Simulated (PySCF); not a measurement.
# WO₄ (-2): NMR shieldings

Wanted: NMR shieldings for WO₄ (-2) (`[O]=[W-2](=[O])(=[O])=[O]`).

Computed with PySCF 2.14.0 and routines of our own; the level stands in each step. Atoms count from 0.

### 1 The system as given

5 atoms, charge -2, multiplicity 1; geometry from: GFN2-xTB.

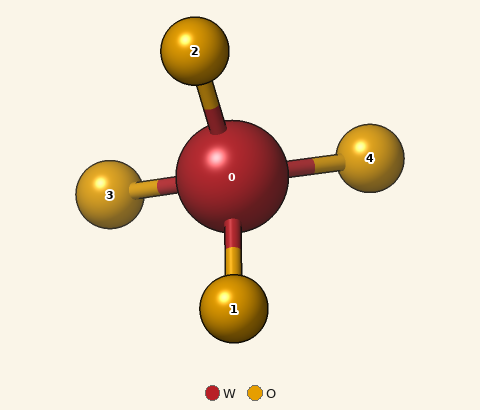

The starting geometry (tungsten red, oxygen amber); sticks join atoms by distance alone.

### 2 Geometry optimisation at PBE0-D3(BJ)/def2-SVP

The job: settings as JSON, then the geometry in Å.

```
{"job": {"xc": "PBE0", "basis": "def2-SVP", "d3": "d3bj", "grid": 1, "maxiter": 30, "shake": 0.03, "kind": "geom"}, "charge": -2, "multiplicity": 1}
W      0.061180    -0.077340     0.012670
O     -0.005780    -0.032260     1.797030
O      1.635900     0.004660    -0.637250
O     -0.757650     1.482830    -0.591630
O     -0.858800    -1.488370    -0.642950
```

The run is started by

```sh
$ OMP_NUM_THREADS=1 python heavy_run.py task.json out
```

One launch serves the whole session: the jobs run in the order shown.

What it wrote:

```text
step   0  E = -367.55057612  max force = 0.115314
step   1  E = -367.56081642  max force = 0.050146
step   2  E = -367.56326440  max force = 0.009945
step   3  E = -367.56347551  max force = 0.005744
step   4  E = -367.56355658  max force = 0.001050
step   5  E = -367.56355810  max force = 0.000599
step   6  E = -367.56356047  max force = 0.000197
optimisation converged
```

Wall time 28 s (1 thread of Arm Neoverse V1, shared host); peak memory 0.34 GiB.

Along the way:

```tsv
step	energy from step 0 (eV)	largest force component (eV/Å)
0	0.0000	5.9297
1	-0.2787	2.5786
2	-0.3453	0.5114
3	-0.3510	0.2954
4	-0.3532	0.0540
5	-0.3533	0.0308
6	-0.3533	0.0101
```

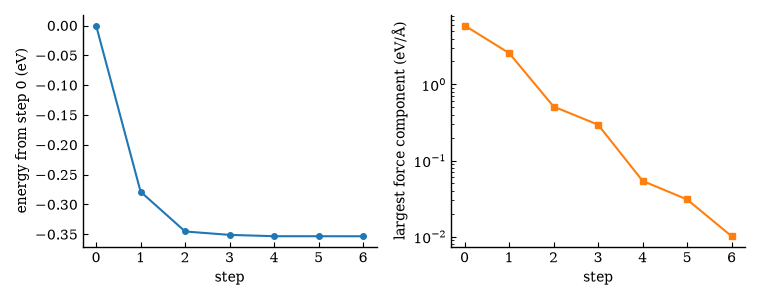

Energy and force, step by step.

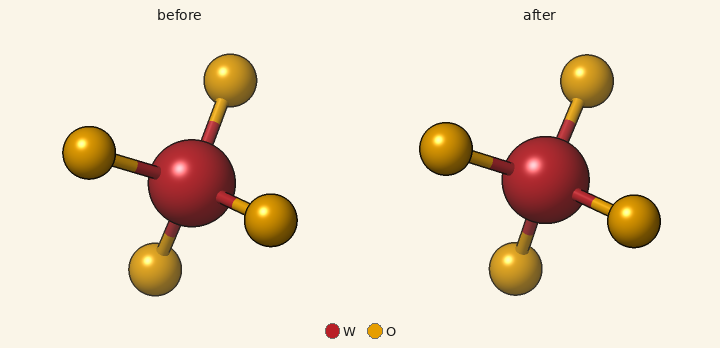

Before and after, at one scale.

Distances of close pairs at the start and the end, largest changes first:

```tsv
bond	before (Å)	after (Å)	change (Å)
W0–O2	1.706	1.792	+0.086
W0–O3	1.863	1.792	-0.071
W0–O4	1.808	1.792	-0.016
W0–O1	1.786	1.792	+0.005
```

The final coordinates are the input of the step that follows.

```tsv
at the end point	value
point group (found at 0.08 Å tolerance)	Td
rotational constants (GHz, main isotopes)	3.692, 3.690, 3.689
```

### 3 NMR shieldings: KT2/pcJ-1 W:dyall-v2z, spin–orbit

The job: settings as JSON, then the geometry in Å.

```
{"job": {"xc": "KT2", "basis": {"default": "pcJ-1", "W": "dyall-v2z"}, "rel": "so", "kind": "hnmr"}, "charge": -2, "multiplicity": 1}
W      0.014572    -0.022074    -0.012483
O      0.030927    -0.038285     1.778952
O      1.698357    -0.043753    -0.624295
O     -0.811339     1.460226    -0.589115
O     -0.857667    -1.466593    -0.615189
```

Level: KT2/pcJ-1 W:dyall-v2z GIAO NMR shielding, X2C with spin-orbit coupling, screened-nuclear two-electron part, Gaussian nuclei, gas phase.

What it wrote:

```text
spin-free SCF
coarse grid: 29656 points
cycle   1  E = -16482.0689255901  dE =  1.155e+00  |g| = 1.942e+01  |ddm| = 2.420e+00
cycle   2  E = -16462.5816218035  dE =  1.949e+01  |g| = 1.051e+01  |ddm| = 1.599e+01
cycle   3  E = -16277.2778329254  dE =  1.853e+02  |g| = 3.654e+01  |ddm| = 3.615e+01
cycle   4  E = -16474.3765092369  dE = -1.971e+02  |g| = 7.768e+00  |ddm| = 3.636e+01
cycle   5  E = -16483.5669894737  dE = -9.190e+00  |g| = 2.557e+00  |ddm| = 4.224e+00
cycle   6  E = -16483.9845744507  dE = -4.176e-01  |g| = 1.294e+00  |ddm| = 1.115e+00
cycle   7  E = -16483.9620579735  dE =  2.252e-02  |g| = 1.208e+00  |ddm| = 7.953e-01
cycle   8  E = -16484.0616314662  dE = -9.957e-02  |g| = 9.371e-01  |ddm| = 4.974e-01
cycle   9  E = -16484.0539956062  dE =  7.636e-03  |g| = 8.777e-01  |ddm| = 1.812e-01
cycle  10  E = -16484.0892363094  dE = -3.524e-02  |g| = 7.074e-01  |ddm| = 3.481e-01
cycle  11  E = -16484.1005850694  dE = -1.135e-02  |g| = 5.194e-01  |ddm| = 5.888e-01
cycle  12  E = -16484.1532074800  dE = -5.262e-02  |g| = 6.366e-02  |ddm| = 3.228e-01
cycle  13  E = -16484.1539697617  dE = -7.623e-04  |g| = 1.923e-02  |ddm| = 4.259e-02
cycle  14  E = -16484.1539956357  dE = -2.587e-05  |g| = 1.542e-02  |ddm| = 1.777e-02
cycle  15  E = -16484.1540412493  dE = -4.561e-05  |g| = 2.771e-03  |ddm| = 9.416e-03
cycle  16  E = -16484.1540427284  dE = -1.479e-06  |g| = 6.802e-04  |ddm| = 1.924e-03
final grid: 60424 points
cycle  17  E = -16484.1230116958  dE = -1.402e-02  |g| = 7.422e+00  |ddm| = 2.152e-03
cycle  18  E = -16484.1230172393  dE = -5.544e-06  |g| = 3.070e-01  |ddm| = 5.906e-03
cycle  19  E = -16484.1227794247  dE =  2.378e-04  |g| = 3.813e-02  |ddm| = 2.378e-02
cycle  20  E = -16484.1229106738  dE = -1.312e-04  |g| = 2.644e-02  |ddm| = 3.236e-02
cycle  21  E = -16484.1230291565  dE = -1.185e-04  |g| = 4.280e-03  |ddm| = 1.371e-02
cycle  22  E = -16484.1230325028  dE = -3.346e-06  |g| = 4.861e-04  |ddm| = 2.168e-03
cycle  23  E = -16484.1230325283  dE = -2.551e-08  |g| = 3.191e-05  |ddm| = 2.069e-04
cycle  24  E = -16484.1230325285  dE = -1.382e-10  |g| = 1.586e-05  |ddm| = 2.004e-05
converged SCF energy = -16484.1230325285
two-component SCF
cycle   1  E = -16476.7975366981  dE = -1.648e+04  |FDS-SDF| = 4.294e+02
cycle   2  E = -16496.1113598212  dE = -1.931e+01  |FDS-SDF| = 5.995e-01
cycle   3  E = -16496.1107613021  dE =  5.985e-04  |FDS-SDF| = 1.651e-01
cycle   4  E = -16496.1048167016  dE =  5.945e-03  |FDS-SDF| = 2.913e-01
cycle   5  E = -16496.1105353221  dE = -5.719e-03  |FDS-SDF| = 8.025e-02
cycle   6  E = -16496.1116813323  dE = -1.146e-03  |FDS-SDF| = 1.069e-02
cycle   7  E = -16496.1116972611  dE = -1.593e-05  |FDS-SDF| = 1.288e-03
cycle   8  E = -16496.1116974908  dE = -2.297e-07  |FDS-SDF| = 2.248e-04
cycle   9  E = -16496.1116974766  dE =  1.420e-08  |FDS-SDF| = 3.365e-04
cycle  10  E = -16496.1116974996  dE = -2.300e-08  |FDS-SDF| = 1.862e-05
converged, E = -16496.1116974996

Field gradients (au) and densities at the nuclei (bohr^-3)
atom        Vxx        Vyy        Vzz        centre      nuclear mean
  0 W      0.0005     0.0100    -0.0106    1457356.833    1352738.128
  1 O     -0.0196    -0.0202     0.0398        320.885        320.875
  2 O     -0.0201    -0.0204     0.0404        320.885        320.875
  3 O     -0.0196    -0.0207     0.0402        320.885        320.875
  4 O     -0.0196    -0.0201     0.0397        320.885        320.875
without picture change
  0 W                           -0.0127                   3717776.870

Core orbital energies (eV)
atom   shell        mean    spread
  0 W  1s       -69357.358   0.000
  0 W  2s       -11968.481   0.000
  0 W  3s        -2751.232   0.000
  0 W  4s         -560.653   0.000
  0 W  5s          -68.245   0.000
  0 W  2p1/2    -11435.844   0.000
  0 W  2p3/2    -10088.333   0.000
  0 W  3p1/2     -2516.117   0.000
  0 W  3p3/2     -2223.779   0.000
  0 W  4p1/2      -463.226   0.000
  0 W  4p3/2      -395.613   0.000
  0 W  5p1/2       -39.666   0.000
  0 W  5p3/2       -30.181   0.001
  0 W  3d3/2     -1832.469   0.000
  0 W  3d5/2     -1769.095   0.002
  0 W  4d3/2      -236.557   0.000
  0 W  4d5/2      -224.005   0.007
  0 W  4f5/2       -24.623   0.011
  0 W  4f7/2       -22.406   0.028

Shielding tensors (ppm)
atom      isotropic    diamagn.    paramagn.     s11        s22        s33       span
  0 W      4353.44     7772.36    -3418.92    4349.57    4353.09    4357.65       8.08
  1 O      -120.66      418.49     -539.16    -213.58    -213.11      64.71     278.29
  2 O      -120.60      418.47     -539.08    -213.37    -213.10      64.66     278.03
  3 O      -120.62      418.49     -539.11    -213.47    -213.08      64.70     278.16
  4 O      -120.66      418.48     -539.14    -213.41    -213.28      64.71     278.11
```

It took 2 min on 1 thread of Arm Neoverse V1, shared host; peak memory 1.2 GiB.

Key values:

```tsv
quantity	value
energy from spin-orbit coupling	-11.9887 Eh
```

The fields below are evaluated on a grid from the run's orbitals.

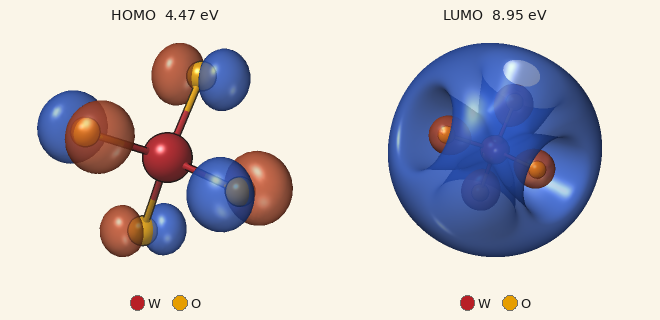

Frontier orbitals at KT2/dyall-v2z+pcJ-1; each surface holds 70 % of the orbital's density, blue and red mark the sign. The LUMO is diffuse and is cut off by the edge of the grid.

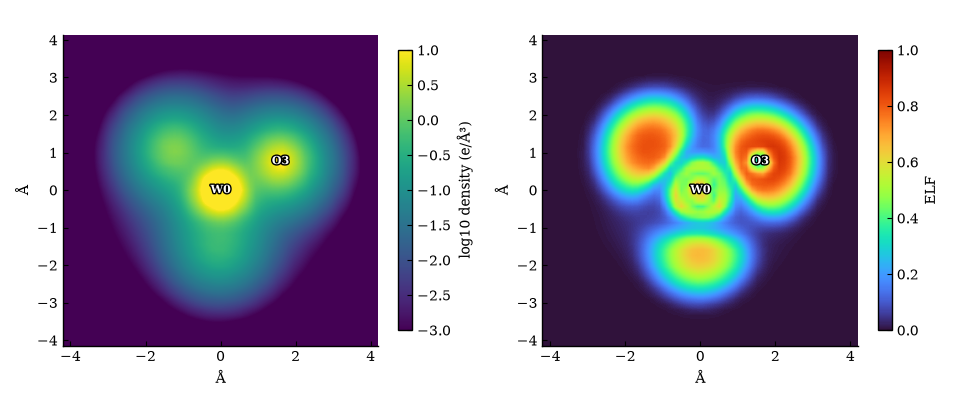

Density (left) and ELF (right) in a plane through or near 2 of the atoms.

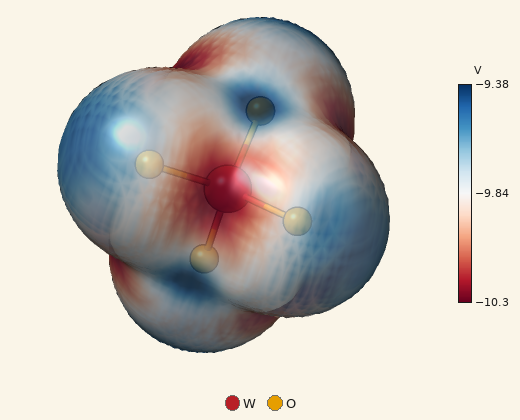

The potential that a unit positive charge feels on the 0.002 e/bohr³ surface, from -10.30 V near O1 to -9.38 V near W0.

### 4 NMR shieldings: B3LYP/pcJ-1 W:dyall-v2z, spin–orbit

The job: settings as JSON, then the geometry in Å.

```
{"job": {"xc": "B3LYP", "basis": {"default": "pcJ-1", "W": "dyall-v2z"}, "rel": "so", "kind": "hnmr"}, "charge": -2, "multiplicity": 1}
W      0.014572    -0.022074    -0.012483
O      0.030927    -0.038285     1.778952
O      1.698357    -0.043753    -0.624295
O     -0.811339     1.460226    -0.589115
O     -0.857667    -1.466593    -0.615189
```

With the program's defaults for keys left out, this is: B3LYP/pcJ-1 W:dyall-v2z GIAO NMR shielding, X2C with spin-orbit coupling, screened-nuclear two-electron part, Gaussian nuclei, gas phase.

What it wrote:

```text
spin-free SCF
coarse grid: 29656 points
cycle   1  E = -16443.4239158540  dE =  6.696e-01  |g| = 3.672e+00  |ddm| = 2.400e+00
cycle   2  E = -16429.2732880046  dE =  1.415e+01  |g| = 1.118e+01  |ddm| = 8.022e+00
cycle   3  E = -16445.1054006125  dE = -1.583e+01  |g| = 1.266e+00  |ddm| = 6.448e+00
cycle   4  E = -16445.3304049004  dE = -2.250e-01  |g| = 6.540e-01  |ddm| = 9.056e-01
cycle   5  E = -16445.3501441876  dE = -1.974e-02  |g| = 2.776e-01  |ddm| = 2.611e-01
cycle   6  E = -16445.3635299436  dE = -1.339e-02  |g| = 7.028e-02  |ddm| = 1.385e-01
cycle   7  E = -16445.3641880080  dE = -6.581e-04  |g| = 2.130e-02  |ddm| = 3.050e-02
cycle   8  E = -16445.3642669981  dE = -7.899e-05  |g| = 5.503e-03  |ddm| = 1.322e-02
cycle   9  E = -16445.3642724925  dE = -5.494e-06  |g| = 5.027e-04  |ddm| = 2.984e-03
final grid: 60424 points
cycle  10  E = -16445.3632311953  dE = -1.692e-04  |g| = 5.808e-03  |ddm| = 1.254e-03
cycle  11  E = -16445.3632288099  dE =  2.385e-06  |g| = 4.289e-03  |ddm| = 2.739e-03
cycle  12  E = -16445.3632260274  dE =  2.783e-06  |g| = 6.471e-03  |ddm| = 4.813e-03
cycle  13  E = -16445.3632314969  dE = -5.470e-06  |g| = 4.418e-04  |ddm| = 2.592e-03
cycle  14  E = -16445.3632315271  dE = -3.014e-08  |g| = 3.024e-05  |ddm| = 2.213e-04
cycle  15  E = -16445.3632315272  dE = -1.201e-10  |g| = 1.376e-05  |ddm| = 2.150e-05
converged SCF energy = -16445.3632315272
two-component SCF
cycle   1  E = -16438.0537486156  dE = -1.644e+04  |FDS-SDF| = 4.287e+02
cycle   2  E = -16457.3291469863  dE = -1.928e+01  |FDS-SDF| = 1.138e+00
cycle   3  E = -16457.3315169928  dE = -2.370e-03  |FDS-SDF| = 1.197e-01
cycle   4  E = -16457.3309322696  dE =  5.847e-04  |FDS-SDF| = 1.648e-01
cycle   5  E = -16457.3317665495  dE = -8.343e-04  |FDS-SDF| = 2.718e-02
cycle   6  E = -16457.3318257007  dE = -5.915e-05  |FDS-SDF| = 1.217e-02
cycle   7  E = -16457.3318514350  dE = -2.573e-05  |FDS-SDF| = 1.030e-03
cycle   8  E = -16457.3318520341  dE = -5.991e-07  |FDS-SDF| = 5.074e-04
cycle   9  E = -16457.3318520982  dE = -6.407e-08  |FDS-SDF| = 1.073e-04
cycle  10  E = -16457.3318521028  dE = -4.649e-09  |FDS-SDF| = 2.665e-05
converged, E = -16457.3318521028

Field gradients (au) and densities at the nuclei (bohr^-3)
atom        Vxx        Vyy        Vzz        centre      nuclear mean
  0 W      0.0004     0.0109    -0.0113    1428688.878    1324699.286
  1 O     -0.0282    -0.0288     0.0570        311.415        311.405
  2 O     -0.0286    -0.0289     0.0575        311.415        311.405
  3 O     -0.0282    -0.0291     0.0574        311.415        311.405
  4 O     -0.0283    -0.0286     0.0569        311.415        311.405
without picture change
  0 W                           -0.0136                   3650104.914

Core orbital energies (eV)
atom   shell        mean    spread
  0 W  1s       -69361.040   0.000
  0 W  2s       -11989.969   0.000
  0 W  3s        -2766.293   0.000
  0 W  4s         -569.053   0.000
  0 W  5s          -72.042   0.000
  0 W  2p1/2    -11461.515   0.000
  0 W  2p3/2    -10112.899   0.000
  0 W  3p1/2     -2531.229   0.000
  0 W  3p3/2     -2238.088   0.000
  0 W  4p1/2      -471.287   0.000
  0 W  4p3/2      -403.038   0.000
  0 W  5p1/2       -42.554   0.000
  0 W  5p3/2       -32.698   0.001
  0 W  3d3/2     -1843.146   0.000
  0 W  3d5/2     -1779.653   0.001
  0 W  4d3/2      -242.347   0.000
  0 W  4d5/2      -229.638   0.005
  0 W  4f5/2       -27.423   0.004
  0 W  4f7/2       -25.164   0.011

Shielding tensors (ppm)
atom      isotropic    diamagn.    paramagn.     s11        s22        s33       span
  0 W      4365.12     7761.97    -3396.85    4361.10    4364.80    4369.47       8.37
  1 O      -160.63      415.59     -576.22    -274.54    -274.06      66.72     341.26
  2 O      -160.59      415.57     -576.16    -274.36    -274.09      66.68     341.04
  3 O      -160.55      415.59     -576.14    -274.39    -273.98      66.71     341.10
  4 O      -160.60      415.57     -576.18    -274.34    -274.20      66.72     341.06
```

It took 5.1 min on 1 thread of Arm Neoverse V1, shared host; peak memory 1.6 GiB.

From this job:

```tsv
quantity	value
energy from spin-orbit coupling	-11.9686 Eh
```

### 5 NMR shieldings: BHandHLYP/pcJ-1 W:dyall-v2z, spin–orbit

The job: settings as JSON, then the geometry in Å.

```
{"job": {"xc": "BHandHLYP", "basis": {"default": "pcJ-1", "W": "dyall-v2z"}, "rel": "so", "kind": "hnmr"}, "charge": -2, "multiplicity": 1}
W      0.014572    -0.022074    -0.012483
O      0.030927    -0.038285     1.778952
O      1.698357    -0.043753    -0.624295
O     -0.811339     1.460226    -0.589115
O     -0.857667    -1.466593    -0.615189
```

Level: BHandHLYP/pcJ-1 W:dyall-v2z GIAO NMR shielding, X2C with spin-orbit coupling, screened-nuclear two-electron part, Gaussian nuclei, gas phase.

What it wrote:

```text
spin-free SCF
coarse grid: 29656 points
cycle   1  E = -16442.9683028376  dE = -5.639e-02  |g| = 3.237e+00  |ddm| = 2.398e+00
cycle   2  E = -16435.2114307207  dE =  7.757e+00  |g| = 8.761e+00  |ddm| = 5.682e+00
cycle   3  E = -16444.4078570158  dE = -9.196e+00  |g| = 6.742e-01  |ddm| = 4.156e+00
cycle   4  E = -16444.4704436202  dE = -6.259e-02  |g| = 3.560e-01  |ddm| = 4.929e-01
cycle   5  E = -16444.4776535831  dE = -7.210e-03  |g| = 1.123e-01  |ddm| = 1.319e-01
cycle   6  E = -16444.4800095101  dE = -2.356e-03  |g| = 9.801e-03  |ddm| = 7.297e-02
cycle   7  E = -16444.4800241970  dE = -1.469e-05  |g| = 2.101e-03  |ddm| = 5.728e-03
cycle   8  E = -16444.4800241959  dE =  1.062e-09  |g| = 1.914e-03  |ddm| = 1.920e-03
final grid: 60424 points
cycle   9  E = -16444.4793925470  dE = -7.474e-05  |g| = 4.567e-03  |ddm| = 2.908e-03
cycle  10  E = -16444.4793854960  dE =  7.051e-06  |g| = 7.718e-03  |ddm| = 5.524e-03
cycle  11  E = -16444.4793949583  dE = -9.462e-06  |g| = 7.468e-04  |ddm| = 3.920e-03
cycle  12  E = -16444.4793949950  dE = -3.674e-08  |g| = 4.607e-04  |ddm| = 2.572e-04
cycle  13  E = -16444.4793950116  dE = -1.661e-08  |g| = 4.630e-05  |ddm| = 1.647e-04
cycle  14  E = -16444.4793950120  dE = -3.674e-10  |g| = 3.464e-06  |ddm| = 2.675e-05
converged SCF energy = -16444.4793950120
two-component SCF
cycle   1  E = -16437.1747649951  dE = -1.644e+04  |FDS-SDF| = 4.284e+02
cycle   2  E = -16456.4144274237  dE = -1.924e+01  |FDS-SDF| = 2.567e+00
cycle   3  E = -16456.4264290914  dE = -1.200e-02  |FDS-SDF| = 1.017e-01
cycle   4  E = -16456.4267030559  dE = -2.740e-04  |FDS-SDF| = 9.157e-02
cycle   5  E = -16456.4269339798  dE = -2.309e-04  |FDS-SDF| = 1.792e-02
cycle   6  E = -16456.4269981289  dE = -6.415e-05  |FDS-SDF| = 6.511e-03
cycle   7  E = -16456.4270209559  dE = -2.283e-05  |FDS-SDF| = 4.169e-03
cycle   8  E = -16456.4270306321  dE = -9.676e-06  |FDS-SDF| = 1.236e-03
cycle   9  E = -16456.4270317452  dE = -1.113e-06  |FDS-SDF| = 3.170e-04
cycle  10  E = -16456.4270318228  dE = -7.760e-08  |FDS-SDF| = 1.537e-04
cycle  11  E = -16456.4270318418  dE = -1.894e-08  |FDS-SDF| = 5.202e-05
converged, E = -16456.4270318418

Field gradients (au) and densities at the nuclei (bohr^-3)
atom        Vxx        Vyy        Vzz        centre      nuclear mean
  0 W      0.0004     0.0118    -0.0122    1426865.360    1322921.767
  1 O     -0.0368    -0.0373     0.0741        311.064        311.054
  2 O     -0.0372    -0.0375     0.0747        311.064        311.054
  3 O     -0.0370    -0.0377     0.0747        311.064        311.054
  4 O     -0.0370    -0.0371     0.0741        311.064        311.054
without picture change
  0 W                           -0.0146                   3645562.469

Core orbital energies (eV)
atom   shell        mean    spread
  0 W  1s       -69556.719   0.000
  0 W  2s       -12067.102   0.000
  0 W  3s        -2803.777   0.000
  0 W  4s         -587.786   0.000
  0 W  5s          -77.853   0.000
  0 W  2p1/2    -11529.835   0.000
  0 W  2p3/2    -10176.611   0.000
  0 W  3p1/2     -2564.588   0.000
  0 W  3p3/2     -2269.070   0.000
  0 W  4p1/2      -487.869   0.000
  0 W  4p3/2      -418.860   0.000
  0 W  5p1/2       -46.794   0.000
  0 W  5p3/2       -36.709   0.001
  0 W  3d3/2     -1868.299   0.000
  0 W  3d5/2     -1804.325   0.002
  0 W  4d3/2      -254.421   0.000
  0 W  4d5/2      -241.460   0.000
  0 W  4f5/2       -33.267   0.007
  0 W  4f7/2       -30.922   0.010

Shielding tensors (ppm)
atom      isotropic    diamagn.    paramagn.     s11        s22        s33       span
  0 W      4703.93     7760.00    -3056.07    4699.79    4703.62    4708.38       8.59
  1 O      -178.20      414.42     -592.62    -318.37    -317.90     101.67     420.03
  2 O      -178.19      414.40     -592.59    -318.25    -317.95     101.63     419.88
  3 O      -178.10      414.42     -592.52    -318.20    -317.78     101.67     419.87
  4 O      -178.16      414.41     -592.56    -318.16    -317.99     101.68     419.84
```

It took 6 min on 1 thread of Arm Neoverse V1, shared host; peak memory 1.7 GiB.

Key values:

```tsv
quantity	value
energy from spin-orbit coupling	-11.9476 Eh
```

### 6 Shieldings side by side

```tsv
run	W0	O2	O1	O4	O3	time
step 3, KT2/pcJ-1 W:dyall-v2z, spin–orbit	4353.4	-120.6	-120.7	-120.7	-120.6	2 min
step 4, B3LYP/pcJ-1 W:dyall-v2z, spin–orbit	4365.1	-160.6	-160.6	-160.6	-160.6	5.1 min
step 5, BHandHLYP/pcJ-1 W:dyall-v2z, spin–orbit	4703.9	-178.2	-178.2	-178.2	-178.1	6 min
```

### 7 Outcome

| quantity | value |
| --- | --- |
| point group | Td |
| rotational constants (main isotopes) | 3.69, 3.69, 3.69 GHz |
| energy from spin-orbit coupling (step 3, KT2/pcJ-1 W:dyall-v2z, spin–orbit) | -11.9887 Eh |
| shieldings (step 3, KT2/pcJ-1 W:dyall-v2z, spin–orbit) | W0 4353.4, O1 -120.7, O2 -120.6, O3 -120.6, O4 -120.7 ppm |
| energy from spin-orbit coupling (step 4, B3LYP/pcJ-1 W:dyall-v2z, spin–orbit) | -11.9686 Eh |
| shieldings (step 4, B3LYP/pcJ-1 W:dyall-v2z, spin–orbit) | W0 4365.1, O1 -160.6, O2 -160.6, O3 -160.6, O4 -160.6 ppm |
| energy from spin-orbit coupling (step 5, BHandHLYP/pcJ-1 W:dyall-v2z, spin–orbit) | -11.9476 Eh |
| shieldings (step 5, BHandHLYP/pcJ-1 W:dyall-v2z, spin–orbit) | W0 4703.9, O1 -178.2, O2 -178.2, O3 -178.1, O4 -178.2 ppm |

**Reading.** The start was shaken at random, so part of the energy gained undoes that. The optimisation took 6 steps and gained 0.353 eV; among the close pairs (by a distance rule), W0–O2 changed most, from 1.706 to 1.792 Å. In steps 3, 4, 5 the highest level lies above zero, so the outer electrons are held by the basis. W0 moves most between the runs, by 350 ppm; the labels say what changes from run to run.
